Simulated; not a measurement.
CH3ClO3W (SMILES C[O][W](=[O])(=[O])[Cl])

Input

```
crystal:
  periodic: [false, false, false]
  atoms:
    - {symbol: C, position_ang: [0.082462, -1.196806, 1.127752]}
    - {symbol: Cl, position_ang: [1.680361, 2.299406, -1.818508]}
    - {symbol: O, position_ang: [0.429556, -0.167629, 0.244058]}
    - {symbol: O, position_ang: [-0.864366, 0.281449, -2.299456]}
    - {symbol: O, position_ang: [-1.241172, 2.117897, -0.331696]}
    - {symbol: W, position_ang: [-0.082496, 1.080315, -1.018398]}
    - {symbol: H, position_ang: [-0.626261, -0.828249, 1.886268]}
    - {symbol: H, position_ang: [-0.372920, -2.036438, 0.578987]}
    - {symbol: H, position_ang: [0.994836, -1.549947, 1.630993]}
basis:
  gaussian: {orbitals: def2-SVPD}
hamiltonian: {xc: {name: PBE0}}
output: {forces: true, orbitals: {seedname: orbitals}}
```

Command:

```sh
dft run input.yaml --threads 2 --pin off --max-ram 5220MiB --events-out events.jsonl --progress --plain --runs-dir runs
```

Geometry: PBE0-D4/def2-SVP; core potentials replace the inner electrons of W.

Level of theory: isolated molecule in a Gaussian basis; Kohn-Sham density functional theory, functional PBE0.

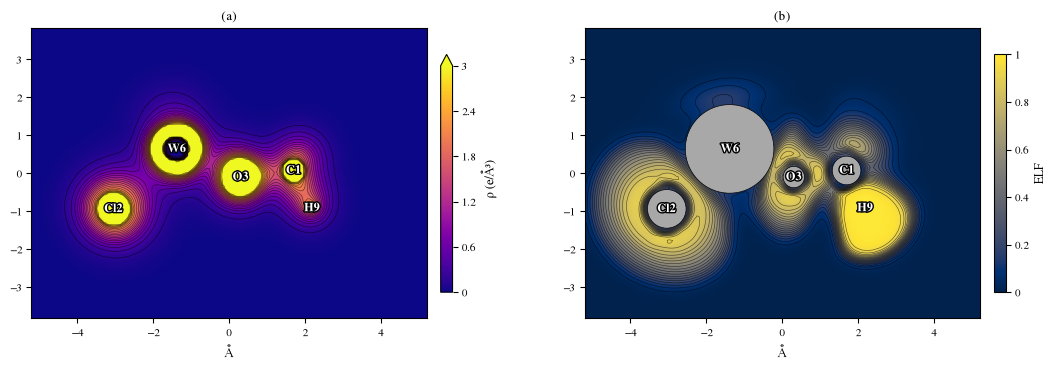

Figure 1. (a) electron density; (b) ELF on the plane of atoms O3, C1 and H9. Grey discs cover the atomic cores in the ELF map.

Read the bonding off the picture.

Answer. Atoms in the plane: C, Cl, O, W and H. C–O (1.40 Å): the density is about 2 e/Å³ at the midpoint, with its minimum of 1.6 e/Å³ about 0.5 Å from C; the ELF peaks at about 0.90 between the atoms (a polar covalent bond). W–Cl (2.29 Å): the density is about 0.7 e/Å³ at the midpoint; the ELF peaks at about 0.85 in the valence shell of Cl, 0.8 Å from its nucleus, and is about 0.40 at the midpoint. C–H (1.10 Å): ρ at the midpoint is about 2 e/Å³; the ELF climbs to about 1 towards the hydrogen, as it does in any bond to H (a covalent bond by its length). W–O (1.85 Å): ρ is about 1.2 e/Å³ halfway; the ELF peaks at about 0.80 in the valence shell of O, 0.6 Å from its nucleus, and drops to about 0.25 between the two atoms.

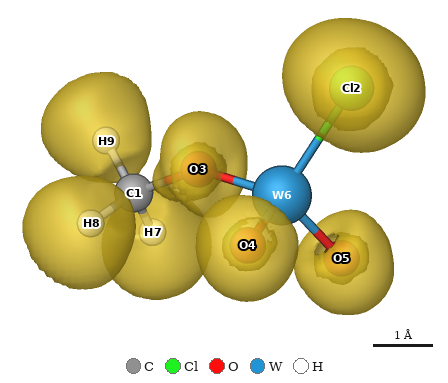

Figure 2. Isosurface of the ELF at 0.75 (yellow), seen at an oblique angle. Core shells and regions of very low density are left out.

Where are the electrons localised?

Answer. At this value the surface marks out three regions around hydrogen nuclei, one region on O in which the atom's valence shell and bonds are merged, one region wrapped around Cl (its valence shell) and two regions wrapped around O (the valence shell of each). Along the contacts the grid gives the following. W–O (1.70 Å): the ELF peaks at about 0.80 in the valence shell of O, 0.5 Å from its nucleus, and drops to about 0.35 between the two atoms.

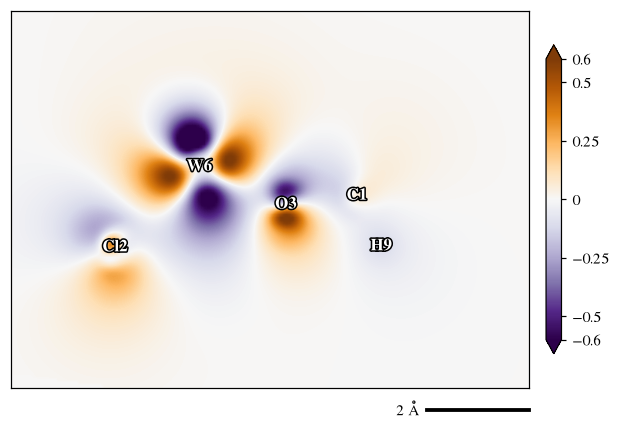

Figure 3. The LUMO on the plane of atoms O3, C1 and H9 (values in Å⁻³ᐟ²; the overall sign is arbitrary).

What is the character of this orbital?

Answer. Its weight (Hirshfeld) is mainly on W6 (about 60 %), Cl2 (about 10 %), O3 (about 10 %), O4 (about 10 %) and O5 (about 10 %). Its energy is −2.36 eV.

The run behind this (9 atoms in its input) needed 8.7 s of wall time on 2 threads of Arm Neoverse V2. The host was shared with other jobs. The program was a development build.
